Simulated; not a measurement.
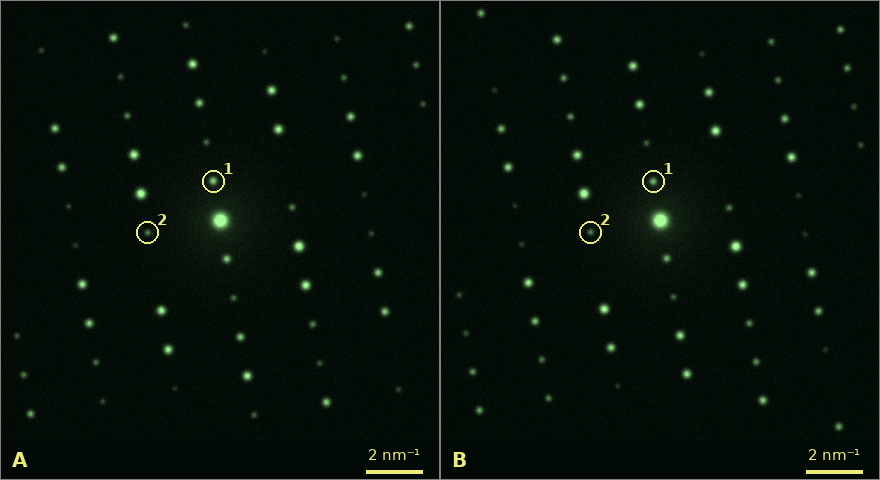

Kinematic electron diffraction patterns (300 kV, B = 0.5 Å², same scale) along [110] of the run's own cell, for the start and the end of one relaxation of Li3LaAg2 with the program, DFT, PAW plane waves, pbe. k mesh 8×8×4. The start is a generated model structure, and the relaxation ends in the nearest stationary point of its symmetry, not necessarily the ground state. Spot 1 is 0 0 -1 and spot 2 is -1 1 0 in both.

Start structure:

```
CELL_PARAMETERS angstrom
4.39055 0.00000 0.00000
-2.19527 3.80233 0.00000
0.00000 0.00000 7.04495
ATOMIC_POSITIONS crystal
Li 0.33330 0.66670 0.64600
Li 0.66670 0.33330 0.35400
Li 0.00000 0.00000 0.50000
La 0.00000 0.00000 0.00000
Ag 0.33330 0.66670 0.25575
Ag 0.66670 0.33330 0.74425
```

> Which pattern belongs to the start structure, and which to the relaxed one?

A is the start: its cell gives d(1) = 7.045 Å, d(2) = 3.802 Å and an angle of 90.0°. B is the relaxed structure, with d(1) = 7.134 Å (+1.3 %), d(2) = 3.970 Å (+4.4 %) and 90.0°.

> Name reflections whose intensity changes strongly on relaxation.

0 0 3 goes from 21 to 37 % of the strongest spot.

> Summarise the relaxation behind the change.

The volume changed by +10.4 % to 21.63 Å³ an atom; with the mean shift removed, the atoms moved by up to 0.12 Å relative to the cell; the space group stayed P-3m1 (No. 164); the free energy fell by 37 meV an atom. Relaxed cell: a = 4.584 Å, b = 4.584 Å, c = 7.134 Å, α = 90.00°, β = 90.00°, γ = 120.00°.

Cost: the run behind this (6 atoms in its input) took 28 s of wall time on 2 threads of Intel Xeon 6975P-C (Granite Rapids). The command was `dft run input.yaml --threads 2 --pin off --max-ram 3584MiB --backend cpu --events-out ev --progress --plain --runs-dir out`. The host was shared, so the time is rough. The program was a development build.
